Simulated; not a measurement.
Run report: AlBSiH6, molecular dynamics (part 1 of 3)

The run: molecular dynamics of AlBSiH6. Method and program: RKS B3LYP/def2-SVP.

It belongs to a series of runs on one base structure; here: dynamics from the highest image of the converged band. Figures and captions count atoms from 1; the log counts them from 0 in places.

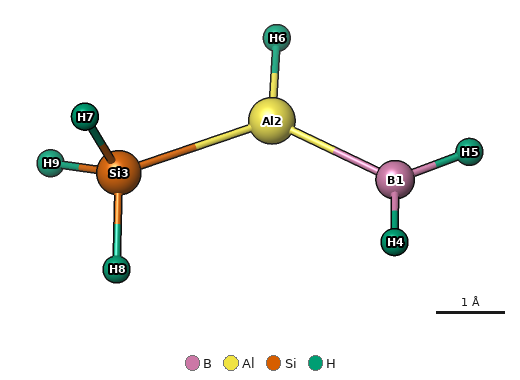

Fig. 1: The input geometry (ball-and-stick view, seen at a tilt; atoms are numbered from 1 in the order of the input). Sticks mark near contacts.

**The input**
```yaml
crystal:
  periodic: [false, false, false]
  atoms:
    - { symbol: B, position_ang: [-1.171162, 1.044582, -1.664378] }
    - { symbol: Al, position_ang: [0.096531, 0.918484, 0.092631] }
    - { symbol: Si, position_ang: [0.737977, -1.227699, 1.135408] }
    - { symbol: H, position_ang: [-1.645791, 0.068602, -2.198768] }
    - { symbol: H, position_ang: [-1.449041, 2.104058, -2.177676] }
    - { symbol: H, position_ang: [0.703837, 2.238987, 0.747759] }
    - { symbol: H, position_ang: [2.044136, -1.693878, 0.559392] }
    - { symbol: H, position_ang: [-0.251233, -2.326504, 0.889475] }
    - { symbol: H, position_ang: [0.934745, -1.126642, 2.616159] }
basis:
  gaussian: { orbitals: def2-SVP }
hamiltonian:
  xc: b3lyp
md:
  timestep: 0.5
  n_steps: 200
  ensemble: nve
  temperature: 100.0
  initial_velocities: maxwell_boltzmann
  seed: 7022
```

Hardware: 1 thread of Intel Xeon (Sapphire Rapids), 32 GiB of memory available, shared host.

Launched with:
```bash
dft run input.yaml --threads 1 --pin off --max-ram 2048MiB --backend cpu --events-out ev --progress --plain --runs-dir out
```

**What the program printed**
```
Engine: dft, x86_64-unknown-linux-gnu
Functional definition: B3LYP
  parameter a0 = 0.2
  parameter ax = 0.72
  parameter ac = 0.81
  exchange = (1 - a0 - ax)*slater_x + ax*b88_x + a0*exact_x
  correlation = (1 - ac)*vwn_rpa_c + ac*lyp_c
842 factors; integrals over basis functions are off by at most 3.4e-4 eV
mean field evaluation 1: about -15241.3040 eV, gradient 1.8e1 eV
mean field evaluation 2: about -15242.1437 eV, gradient 1.2e1 eV
mean field evaluation 4: about -15242.7548 eV, gradient 3.7e-1 eV
mean field evaluation 8: about -15242.7597 eV, gradient 1.4e-2 eV
mean field -15242.75973221 eV, -560.1610882451 hartree, gradient 7.8e-5 eV, S^2 0.000000; 0 other end points of the search recorded, 0 dependent functions left out
the calculation of the forces begins
reference -15242.76002506 eV, -560.1610990071 hartree; 19, 19 occupied and 61, 61 virtual orbitals, 842 factors
md step     0: t =     0.00 fs  T =   100.0 K  F+E_penalty+E_count = -15242.75973221 eV  E_kin = 0.090482 eV  conserved = -15242.66925021 eV  (23 SCF iters)
these checks for a lower state are left out or cut short: starts, cluster_reference, orbital_swaps, neighbouring_geometries, increment
842 factors; integrals over basis functions are off by at most 3.4e-4 eV
mean field evaluation 16: about -15242.7580 eV, gradient 3.6e-1 eV
mean field -15242.75849106 eV, -560.1610426335 hartree, gradient 2.0e-5 eV, S^2 0.000000; 0 other end points of the search recorded, 0 dependent functions left out
the calculation of the forces begins
reference -15242.75878397 eV, -560.1610533979 hartree; 19, 19 occupied and 61, 61 virtual orbitals, 842 factors
md step     1: t =     0.50 fs  T =    98.6 K  F+E_penalty+E_count = -15242.75849106 eV  E_kin = 0.089257 eV  conserved = -15242.66923361 eV  (21 SCF iters)
[... from here on the SCF iterations and repeated set-up lines of each step are left out, up to the last step ...]
md step     2: t =     1.00 fs  T =    94.8 K  F+E_penalty+E_count = -15242.75500025 eV  E_kin = 0.085804 eV  conserved = -15242.66919577 eV  (21 SCF iters)
md step     3: t =     1.50 fs  T =    89.2 K  F+E_penalty+E_count = -15242.74984848 eV  E_kin = 0.080705 eV  conserved = -15242.66914370 eV  (21 SCF iters)
md step     4: t =     2.00 fs  T =    82.6 K  F+E_penalty+E_count = -15242.74384831 eV  E_kin = 0.074760 eV  conserved = -15242.66908794 eV  (21 SCF iters)
md step     5: t =     2.50 fs  T =    76.1 K  F+E_penalty+E_count = -15242.73787969 eV  E_kin = 0.068842 eV  conserved = -15242.66903749 eV  (22 SCF iters)
md step     6: t =     3.00 fs  T =    70.4 K  F+E_penalty+E_count = -15242.73273818 eV  E_kin = 0.063737 eV  conserved = -15242.66900074 eV  (22 SCF iters)
md step     7: t =     3.50 fs  T =    66.3 K  F+E_penalty+E_count = -15242.72900614 eV  E_kin = 0.060024 eV  conserved = -15242.66898251 eV  (21 SCF iters)
md step     8: t =     4.00 fs  T =    64.1 K  F+E_penalty+E_count = -15242.72697527 eV  E_kin = 0.057991 eV  conserved = -15242.66898407 eV  (21 SCF iters)
md step     9: t =     4.50 fs  T =    63.7 K  F+E_penalty+E_count = -15242.72662624 eV  E_kin = 0.057623 eV  conserved = -15242.66900309 eV  (22 SCF iters)
md step    10: t =     5.00 fs  T =    64.8 K  F+E_penalty+E_count = -15242.72766373 eV  E_kin = 0.058629 eV  conserved = -15242.66903471 eV  (21 SCF iters)
md step    11: t =     5.50 fs  T =    66.9 K  F+E_penalty+E_count = -15242.72959254 eV  E_kin = 0.060520 eV  conserved = -15242.66907273 eV  (21 SCF iters)
md step    12: t =     6.00 fs  T =    69.3 K  F+E_penalty+E_count = -15242.73181613 eV  E_kin = 0.062706 eV  conserved = -15242.66911059 eV  (21 SCF iters)
md step    13: t =     6.50 fs  T =    71.4 K  F+E_penalty+E_count = -15242.73374010 eV  E_kin = 0.064598 eV  conserved = -15242.66914260 eV  (21 SCF iters)
md step    14: t =     7.00 fs  T =    72.6 K  F+E_penalty+E_count = -15242.73486377 eV  E_kin = 0.065700 eV  conserved = -15242.66916388 eV  (21 SCF iters)
md step    15: t =     7.50 fs  T =    72.6 K  F+E_penalty+E_count = -15242.73485287 eV  E_kin = 0.065681 eV  conserved = -15242.66917206 eV  (21 SCF iters)
md step    16: t =     8.00 fs  T =    71.2 K  F+E_penalty+E_count = -15242.73358333 eV  E_kin = 0.064417 eV  conserved = -15242.66916653 eV  (21 SCF iters)
md step    17: t =     8.50 fs  T =    68.5 K  F+E_penalty+E_count = -15242.73115521 eV  E_kin = 0.062007 eV  conserved = -15242.66914782 eV  (21 SCF iters)
md step    18: t =     9.00 fs  T =    64.9 K  F+E_penalty+E_count = -15242.72787737 eV  E_kin = 0.058759 eV  conserved = -15242.66911878 eV  (22 SCF iters)
md step    19: t =     9.50 fs  T =    60.9 K  F+E_penalty+E_count = -15242.72422031 eV  E_kin = 0.055136 eV  conserved = -15242.66908397 eV  (21 SCF iters)
md step    20: t =    10.00 fs  T =    57.1 K  F+E_penalty+E_count = -15242.72074242 eV  E_kin = 0.051693 eV  conserved = -15242.66904912 eV  (21 SCF iters)
md step    21: t =    10.50 fs  T =    54.1 K  F+E_penalty+E_count = -15242.71799802 eV  E_kin = 0.048977 eV  conserved = -15242.66902052 eV  (25 SCF iters)
md step    22: t =    11.00 fs  T =    52.4 K  F+E_penalty+E_count = -15242.71644055 eV  E_kin = 0.047437 eV  conserved = -15242.66900339 eV  (21 SCF iters)
md step    23: t =    11.50 fs  T =    52.3 K  F+E_penalty+E_count = -15242.71634127 eV  E_kin = 0.047341 eV  conserved = -15242.66900072 eV  (21 SCF iters)
md step    24: t =    12.00 fs  T =    53.9 K  F+E_penalty+E_count = -15242.71774305 eV  E_kin = 0.048730 eV  conserved = -15242.66901259 eV  (21 SCF iters)
md step    25: t =    12.50 fs  T =    56.8 K  F+E_penalty+E_count = -15242.72046196 eV  E_kin = 0.051426 eV  conserved = -15242.66903564 eV  (21 SCF iters)
md step    26: t =    13.00 fs  T =    60.9 K  F+E_penalty+E_count = -15242.72413890 eV  E_kin = 0.055075 eV  conserved = -15242.66906428 eV  (21 SCF iters)
md step    27: t =    13.50 fs  T =    65.5 K  F+E_penalty+E_count = -15242.72832542 eV  E_kin = 0.059233 eV  conserved = -15242.66909243 eV  (21 SCF iters)
md step    28: t =    14.00 fs  T =    70.1 K  F+E_penalty+E_count = -15242.73257813 eV  E_kin = 0.063463 eV  conserved = -15242.66911506 eV  (21 SCF iters)
md step    29: t =    14.50 fs  T =    74.5 K  F+E_penalty+E_count = -15242.73653511 eV  E_kin = 0.067405 eV  conserved = -15242.66912972 eV  (21 SCF iters)
md step    30: t =    15.00 fs  T =    78.3 K  F+E_penalty+E_count = -15242.73995516 eV  E_kin = 0.070819 eV  conserved = -15242.66913655 eV  (21 SCF iters)
md step    31: t =    15.50 fs  T =    81.3 K  F+E_penalty+E_count = -15242.74271818 eV  E_kin = 0.073581 eV  conserved = -15242.66913738 eV  (21 SCF iters)
md step    32: t =    16.00 fs  T =    83.6 K  F+E_penalty+E_count = -15242.74479892 eV  E_kin = 0.075664 eV  conserved = -15242.66913505 eV  (21 SCF iters)
md step    33: t =    16.50 fs  T =    85.2 K  F+E_penalty+E_count = -15242.74623077 eV  E_kin = 0.077101 eV  conserved = -15242.66913024 eV  (21 SCF iters)
md step    34: t =    17.00 fs  T =    86.2 K  F+E_penalty+E_count = -15242.74708411 eV  E_kin = 0.077960 eV  conserved = -15242.66912431 eV  (21 SCF iters)
md step    35: t =    17.50 fs  T =    86.6 K  F+E_penalty+E_count = -15242.74745537 eV  E_kin = 0.078339 eV  conserved = -15242.66911592 eV  (21 SCF iters)
md step    36: t =    18.00 fs  T =    86.6 K  F+E_penalty+E_count = -15242.74747704 eV  E_kin = 0.078372 eV  conserved = -15242.66910462 eV  (21 SCF iters)
md step    37: t =    18.50 fs  T =    86.5 K  F+E_penalty+E_count = -15242.74732720 eV  E_kin = 0.078237 eV  conserved = -15242.66909020 eV  (21 SCF iters)
md step    38: t =    19.00 fs  T =    86.4 K  F+E_penalty+E_count = -15242.74723212 eV  E_kin = 0.078159 eV  conserved = -15242.66907359 eV  (21 SCF iters)
md step    39: t =    19.50 fs  T =    86.6 K  F+E_penalty+E_count = -15242.74745061 eV  E_kin = 0.078394 eV  conserved = -15242.66905708 eV  (21 SCF iters)
md step    40: t =    20.00 fs  T =    87.5 K  F+E_penalty+E_count = -15242.74823794 eV  E_kin = 0.079194 eV  conserved = -15242.66904390 eV  (21 SCF iters)
md step    41: t =    20.50 fs  T =    89.3 K  F+E_penalty+E_count = -15242.74979472 eV  E_kin = 0.080757 eV  conserved = -15242.66903783 eV  (21 SCF iters)
md step    42: t =    21.00 fs  T =    91.9 K  F+E_penalty+E_count = -15242.75221069 eV  E_kin = 0.083169 eV  conserved = -15242.66904161 eV  (21 SCF iters)
md step    43: t =    21.50 fs  T =    95.4 K  F+E_penalty+E_count = -15242.75542066 eV  E_kin = 0.086364 eV  conserved = -15242.66905664 eV  (21 SCF iters)
md step    44: t =    22.00 fs  T =    99.6 K  F+E_penalty+E_count = -15242.75918489 eV  E_kin = 0.090103 eV  conserved = -15242.66908145 eV  (21 SCF iters)
md step    45: t =    22.50 fs  T =   103.9 K  F+E_penalty+E_count = -15242.76310955 eV  E_kin = 0.093996 eV  conserved = -15242.66911310 eV  (25 SCF iters)
md step    46: t =    23.00 fs  T =   107.8 K  F+E_penalty+E_count = -15242.76670390 eV  E_kin = 0.097559 eV  conserved = -15242.66914469 eV  (21 SCF iters)
md step    47: t =    23.50 fs  T =   110.9 K  F+E_penalty+E_count = -15242.76947851 eV  E_kin = 0.100309 eV  conserved = -15242.66916995 eV  (21 SCF iters)
md step    48: t =    24.00 fs  T =   112.6 K  F+E_penalty+E_count = -15242.77105381 eV  E_kin = 0.101872 eV  conserved = -15242.66918174 eV  (22 SCF iters)
md step    49: t =    24.50 fs  T =   112.8 K  F+E_penalty+E_count = -15242.77126438 eV  E_kin = 0.102089 eV  conserved = -15242.66917576 eV  (21 SCF iters)
md step    50: t =    25.00 fs  T =   111.7 K  F+E_penalty+E_count = -15242.77022356 eV  E_kin = 0.101072 eV  conserved = -15242.66915153 eV  (21 SCF iters)
md step    51: t =    25.50 fs  T =   109.7 K  F+E_penalty+E_count = -15242.76832822 eV  E_kin = 0.099215 eV  conserved = -15242.66911302 eV  (21 SCF iters)
md step    52: t =    26.00 fs  T =   107.3 K  F+E_penalty+E_count = -15242.76619474 eV  E_kin = 0.097127 eV  conserved = -15242.66906820 eV  (21 SCF iters)
md step    53: t =    26.50 fs  T =   105.6 K  F+E_penalty+E_count = -15242.76453508 eV  E_kin = 0.095508 eV  conserved = -15242.66902694 eV  (21 SCF iters)
md step    54: t =    27.00 fs  T =   105.0 K  F+E_penalty+E_count = -15242.76400220 eV  E_kin = 0.095004 eV  conserved = -15242.66899867 eV  (21 SCF iters)
md step    55: t =    27.50 fs  T =   106.2 K  F+E_penalty+E_count = -15242.76504298 eV  E_kin = 0.096053 eV  conserved = -15242.66898983 eV  (21 SCF iters)
md step    56: t =    28.00 fs  T =   109.2 K  F+E_penalty+E_count = -15242.76779783 eV  E_kin = 0.098796 eV  conserved = -15242.66900217 eV  (21 SCF iters)
md step    57: t =    28.50 fs  T =   113.9 K  F+E_penalty+E_count = -15242.77207285 eV  E_kin = 0.103040 eV  conserved = -15242.66903244 eV  (21 SCF iters)
md step    58: t =    29.00 fs  T =   119.7 K  F+E_penalty+E_count = -15242.77739017 eV  E_kin = 0.108317 eV  conserved = -15242.66907344 eV  (22 SCF iters)
md step    59: t =    29.50 fs  T =   126.0 K  F+E_penalty+E_count = -15242.78310067 eV  E_kin = 0.113985 eV  conserved = -15242.66911579 eV  (21 SCF iters)
md step    60: t =    30.00 fs  T =   131.9 K  F+E_penalty+E_count = -15242.78852946 eV  E_kin = 0.119379 eV  conserved = -15242.66915060 eV  (22 SCF iters)
md step    61: t =    30.50 fs  T =   137.0 K  F+E_penalty+E_count = -15242.79311739 eV  E_kin = 0.123946 eV  conserved = -15242.66917111 eV  (23 SCF iters)
md step    62: t =    31.00 fs  T =   140.8 K  F+E_penalty+E_count = -15242.79652917 eV  E_kin = 0.127355 eV  conserved = -15242.66917394 eV  (22 SCF iters)
md step    63: t =    31.50 fs  T =   143.2 K  F+E_penalty+E_count = -15242.79870935 eV  E_kin = 0.129549 eV  conserved = -15242.66915987 eV  (22 SCF iters)
md step    64: t =    32.00 fs  T =   144.5 K  F+E_penalty+E_count = -15242.79987793 eV  E_kin = 0.130746 eV  conserved = -15242.66913158 eV  (22 SCF iters)
md step    65: t =    32.50 fs  T =   145.2 K  F+E_penalty+E_count = -15242.80047832 eV  E_kin = 0.131383 eV  conserved = -15242.66909536 eV  (22 SCF iters)
md step    66: t =    33.00 fs  T =   145.9 K  F+E_penalty+E_count = -15242.80108382 eV  E_kin = 0.132025 eV  conserved = -15242.66905862 eV  (22 SCF iters)
md step    67: t =    33.50 fs  T =   147.3 K  F+E_penalty+E_count = -15242.80228499 eV  E_kin = 0.133258 eV  conserved = -15242.66902746 eV  (22 SCF iters)
md step    68: t =    34.00 fs  T =   149.8 K  F+E_penalty+E_count = -15242.80458121 eV  E_kin = 0.135573 eV  conserved = -15242.66900804 eV  (21 SCF iters)
md step    69: t =    34.50 fs  T =   153.9 K  F+E_penalty+E_count = -15242.80828637 eV  E_kin = 0.139282 eV  conserved = -15242.66900404 eV  (25 SCF iters)
md step    70: t =    35.00 fs  T =   159.6 K  F+E_penalty+E_count = -15242.81346970 eV  E_kin = 0.144453 eV  conserved = -15242.66901649 eV  (22 SCF iters)
md step    71: t =    35.50 fs  T =   166.8 K  F+E_penalty+E_count = -15242.81993836 eV  E_kin = 0.150895 eV  conserved = -15242.66904360 eV  (22 SCF iters)
md step    72: t =    36.00 fs  T =   174.8 K  F+E_penalty+E_count = -15242.82726495 eV  E_kin = 0.158184 eV  conserved = -15242.66908107 eV  (22 SCF iters)
md step    73: t =    36.50 fs  T =   183.2 K  F+E_penalty+E_count = -15242.83485574 eV  E_kin = 0.165733 eV  conserved = -15242.66912274 eV  (23 SCF iters)
md step    74: t =    37.00 fs  T =   191.1 K  F+E_penalty+E_count = -15242.84204870 eV  E_kin = 0.172887 eV  conserved = -15242.66916153 eV  (22 SCF iters)
md step    75: t =    37.50 fs  T =   197.9 K  F+E_penalty+E_count = -15242.84822630 eV  E_kin = 0.179036 eV  conserved = -15242.66919057 eV  (22 SCF iters)
md step    76: t =    38.00 fs  T =   203.0 K  F+E_penalty+E_count = -15242.85292379 eV  E_kin = 0.183720 eV  conserved = -15242.66920356 eV  (23 SCF iters)
md step    77: t =    38.50 fs  T =   206.4 K  F+E_penalty+E_count = -15242.85591973 eV  E_kin = 0.186721 eV  conserved = -15242.66919909 eV  (23 SCF iters)
md step    78: t =    39.00 fs  T =   207.9 K  F+E_penalty+E_count = -15242.85727920 eV  E_kin = 0.188103 eV  conserved = -15242.66917652 eV  (23 SCF iters)
md step    79: t =    39.50 fs  T =   208.0 K  F+E_penalty+E_count = -15242.85735392 eV  E_kin = 0.188214 eV  conserved = -15242.66913947 eV  (21 SCF iters)
md step    80: t =    40.00 fs  T =   207.4 K  F+E_penalty+E_count = -15242.85672269 eV  E_kin = 0.187628 eV  conserved = -15242.66909516 eV  (21 SCF iters)
md step    81: t =    40.50 fs  T =   206.7 K  F+E_penalty+E_count = -15242.85608127 eV  E_kin = 0.187029 eV  conserved = -15242.66905249 eV  (21 SCF iters)
md step    82: t =    41.00 fs  T =   206.8 K  F+E_penalty+E_count = -15242.85610156 eV  E_kin = 0.187081 eV  conserved = -15242.66902074 eV  (21 SCF iters)
md step    83: t =    41.50 fs  T =   208.1 K  F+E_penalty+E_count = -15242.85728730 eV  E_kin = 0.188280 eV  conserved = -15242.66900718 eV  (22 SCF iters)
md step    84: t =    42.00 fs  T =   210.9 K  F+E_penalty+E_count = -15242.85986147 eV  E_kin = 0.190846 eV  conserved = -15242.66901523 eV  (21 SCF iters)
md step    85: t =    42.50 fs  T =   215.1 K  F+E_penalty+E_count = -15242.86371473 eV  E_kin = 0.194672 eV  conserved = -15242.66904316 eV  (22 SCF iters)
md step    86: t =    43.00 fs  T =   220.3 K  F+E_penalty+E_count = -15242.86843145 eV  E_kin = 0.199347 eV  conserved = -15242.66908459 eV  (21 SCF iters)
md step    87: t =    43.50 fs  T =   225.7 K  F+E_penalty+E_count = -15242.87338758 eV  E_kin = 0.204258 eV  conserved = -15242.66913004 eV  (22 SCF iters)
md step    88: t =    44.00 fs  T =   230.7 K  F+E_penalty+E_count = -15242.87789623 eV  E_kin = 0.208727 eV  conserved = -15242.66916949 eV  (23 SCF iters)
md step    89: t =    44.50 fs  T =   234.5 K  F+E_penalty+E_count = -15242.88136278 eV  E_kin = 0.212168 eV  conserved = -15242.66919460 eV  (22 SCF iters)
md step    90: t =    45.00 fs  T =   236.7 K  F+E_penalty+E_count = -15242.88341260 eV  E_kin = 0.214212 eV  conserved = -15242.66920089 eV  (22 SCF iters)
md step    91: t =    45.50 fs  T =   237.4 K  F+E_penalty+E_count = -15242.88396186 eV  E_kin = 0.214774 eV  conserved = -15242.66918817 eV  (23 SCF iters)
md step    92: t =    46.00 fs  T =   236.6 K  F+E_penalty+E_count = -15242.88322128 eV  E_kin = 0.214061 eV  conserved = -15242.66916018 eV  (25 SCF iters)
md step    93: t =    46.50 fs  T =   234.9 K  F+E_penalty+E_count = -15242.88163907 eV  E_kin = 0.212515 eV  conserved = -15242.66912372 eV  (23 SCF iters)
md step    94: t =    47.00 fs  T =   232.9 K  F+E_penalty+E_count = -15242.87980044 eV  E_kin = 0.210715 eV  conserved = -15242.66908533 eV  (23 SCF iters)
md step    95: t =    47.50 fs  T =   231.3 K  F+E_penalty+E_count = -15242.87831528 eV  E_kin = 0.209263 eV  conserved = -15242.66905212 eV  (22 SCF iters)
md step    96: t =    48.00 fs  T =   230.6 K  F+E_penalty+E_count = -15242.87771138 eV  E_kin = 0.208682 eV  conserved = -15242.66902939 eV  (21 SCF iters)
md step    97: t =    48.50 fs  T =   231.4 K  F+E_penalty+E_count = -15242.87835571 eV  E_kin = 0.209337 eV  conserved = -15242.66901877 eV  (21 SCF iters)
md step    98: t =    49.00 fs  T =   233.6 K  F+E_penalty+E_count = -15242.88041684 eV  E_kin = 0.211396 eV  conserved = -15242.66902076 eV  (22 SCF iters)
md step    99: t =    49.50 fs  T =   237.4 K  F+E_penalty+E_count = -15242.88386072 eV  E_kin = 0.214827 eV  conserved = -15242.66903324 eV  (22 SCF iters)
md step   100: t =    50.00 fs  T =   242.5 K  F+E_penalty+E_count = -15242.88848125 eV  E_kin = 0.219427 eV  conserved = -15242.66905381 eV  (21 SCF iters)
md step   101: t =    50.50 fs  T =   248.5 K  F+E_penalty+E_count = -15242.89394687 eV  E_kin = 0.224869 eV  conserved = -15242.66907822 eV  (21 SCF iters)
md step   102: t =    51.00 fs  T =   255.0 K  F+E_penalty+E_count = -15242.89985968 eV  E_kin = 0.230756 eV  conserved = -15242.66910336 eV  (21 SCF iters)
md step   103: t =    51.50 fs  T =   261.6 K  F+E_penalty+E_count = -15242.90580813 eV  E_kin = 0.236682 eV  conserved = -15242.66912661 eV  (21 SCF iters)
md step   104: t =    52.00 fs  T =   267.7 K  F+E_penalty+E_count = -15242.91141051 eV  E_kin = 0.242264 eV  conserved = -15242.66914627 eV  (22 SCF iters)
md step   105: t =    52.50 fs  T =   273.2 K  F+E_penalty+E_count = -15242.91634376 eV  E_kin = 0.247183 eV  conserved = -15242.66916102 eV  (23 SCF iters)
md step   106: t =    53.00 fs  T =   277.6 K  F+E_penalty+E_count = -15242.92036166 eV  E_kin = 0.251190 eV  conserved = -15242.66917117 eV  (23 SCF iters)
```

Timing: the B3LYP/def2-SVP dynamics run behind this (9 atoms in its input) took 6.1 min (wall time) on one thread of Intel Xeon Platinum 8488C (Sapphire Rapids). The machine was shared, so the time is rough. The program was a development build.
